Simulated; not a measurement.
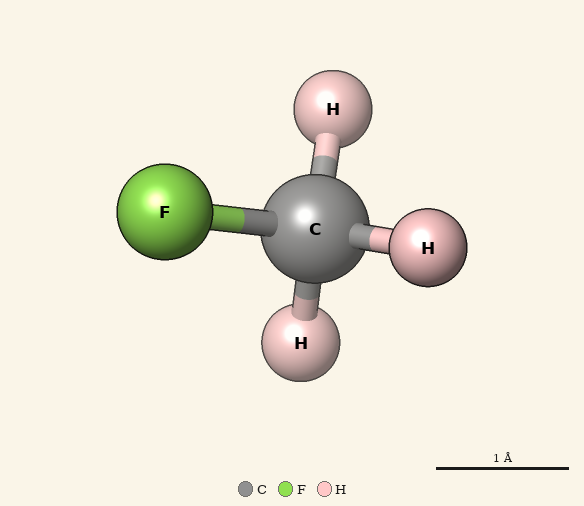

Depth is shown by fading: the farther an atom, the more it takes the colour of the background. Computed geometry: PBE0-D4/def2-TZVP optimisation. No frequency run is at hand to confirm it as a minimum. Masses are those of the most abundant isotopes; constants are for the rigid equilibrium geometry.

### Classify the rotor and give the rotational constants (GHz).

A prolate symmetric top (C3v): A = 157, B = C = 25.9 GHz.

The PBE0-D4/def2-TZVP relaxation behind this (5 atoms in its input) took 1.9 s on 4 threads of Arm Neoverse V2. The host was shared, and the program was a development build.
